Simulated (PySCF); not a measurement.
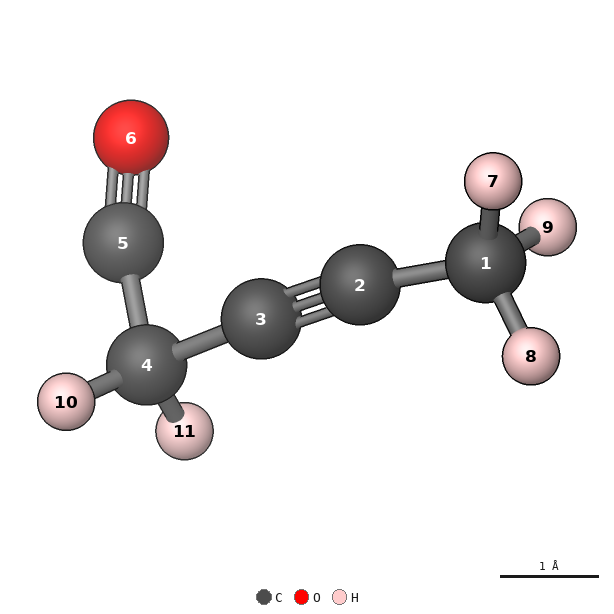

The view is orthographic, and the bar gives the scale. State: charge +1, singlet. Geometry: a distorted geometry made from a computed GFN2-xTB structure, not a minimum.

Reconstruct the coordinates (Å) as seen: x to the right, y up, z towards the viewer, origin at the mean of the atomic positions.

```xyz
11
C5H5O
C    1.87   0.30   1.10
C    0.59   0.07   0.59
C   -0.42  -0.28   0.05
C   -1.60  -0.75  -0.72
C   -1.84   0.50  -1.27
O   -1.76   1.58  -1.55
H    1.95   1.13   1.87
H    2.34  -0.66   1.42
H    2.51   0.66   0.22
H   -2.42  -1.13  -0.13
H   -1.21  -1.43  -1.58
```

The PBE0/pcSseg-1 NMR shielding run behind this (11 atoms in its input) took 12 s on one thread of Arm Neoverse V2, with a peak memory of 0.57 GiB. The host was shared with other jobs.
